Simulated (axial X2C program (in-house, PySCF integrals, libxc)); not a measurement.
# Relativistic diatomic calculation, with input and output: AtPd⁺

System: AtPd⁺, single determinant with Ω = 2. The distance is the PBE0 minimum at charge 1.
Method: expectation values, HF and Kohn-Sham, two-component X2C with atomic mean-field Coulomb and Gaunt terms, At dyall-cv3z, Pd dyall-cv3z (cores contracted) (axial X2C program (in-house, PySCF integrals, libxc)).

## Input file
```
{"zs": [85, 46], "q": 1, "bas": ["dyall-cv3z", "dyall-cv3z"], "r0": 2.67, "levels": ["PBE0", "HF", "BHandHLYP", "PBE", "TPSSh"], "nst": 2}
```

The line is the task of a batch: nuclear charges, charge, bases, the levels to run, a first guess of the distance and further settings. This report covers the levels named above. The log is that of the reference distance.

Launched within a batch (the task file carries these settings):
```bash
python <driver script> task.json out
```

## The program's output
```
two-component X2C + atomic mean field  PBE0
basis functions 298  fitting functions 1491  grid points 5804
iter        total energy     max residual
   1     -27927.122772103     6.29e+00
   2     -27927.412922426     2.46e-02
   3     -27927.413099670     1.79e-02
   4     -27927.413103965     4.74e-03
   5     -27927.413149141     4.99e-03
   6     -27927.413154164     2.03e-03
   7     -27927.413155333     2.87e-04
   8     -27927.413155493     4.38e-04
   9     -27927.413155592     1.46e-04
  10     -27927.413155641     1.28e-04
  11     -27927.413155648     1.95e-05
  12     -27927.413155650     1.42e-05
  13     -27927.413155651     4.78e-06
converged
one-electron -39689.28327754  Coulomb 11572.53891778  exact exchange -139.32804080  xc functional -426.53669415  nuclear repulsion 780.78599800  atomic mean-field constant -25.59005894
```

## Expectation values by level of theory

```tsv
quantity	PBE0	HF	BHandHLYP	PBE	TPSSh
effective field for an electron dipole moment (GV/cm)	9.81	22.7	14.6	2.43	5.73
field gradient at the first nucleus (a.u.)	3.39	−4.29	0.0593	7.69	5.32
field gradient at the second nucleus (a.u.)	2.82	2.61	2.98	2.59	2.75
A∥/gI, first nucleus (MHz)	698	488	726	685	671
A∥/gI, second nucleus (MHz)	221	−11.6	96.8	461	323
```

Each column comes from one determinant with 2 or more unpaired spinors, which can mix states, in a basis with contracted cores. The levels disagree widely: the effective field runs from 2.43 to 22.7 GV/cm, A∥/gI at the second nucleus runs from −11.6 to 461 MHz and the field gradient at the first nucleus runs from −4.29 to 7.69 a.u. They may not all have settled in the same state, and these values aren't reliable properties of the molecule.

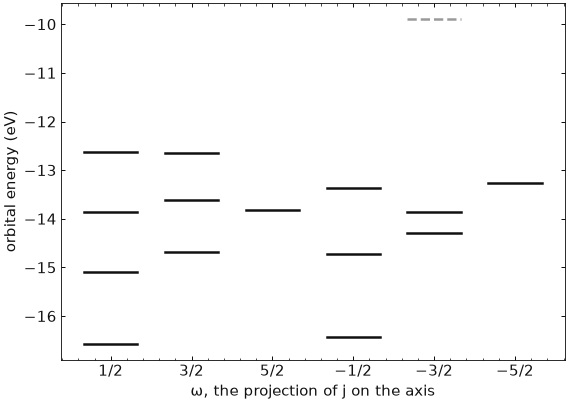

**Figure 1.** Orbital energies (PBE0) near the frontier at 2.65 Å, filled (solid) and empty (dashed). The highest filled spinor (1/2; 69 % At p, 14 % Pd d) lies at −12.63 eV, the lowest empty one (−3/2; 84 % At p, 10 % Pd d) at −9.89 eV.

## Summary

```tsv
quantity	value
outcome	converged; the levels of theory disagree widely
hardware	1 thread of Arm Neoverse V2, 24 GiB of memory available, shared host
wall time	18 s
peak memory	0.79 GiB
```
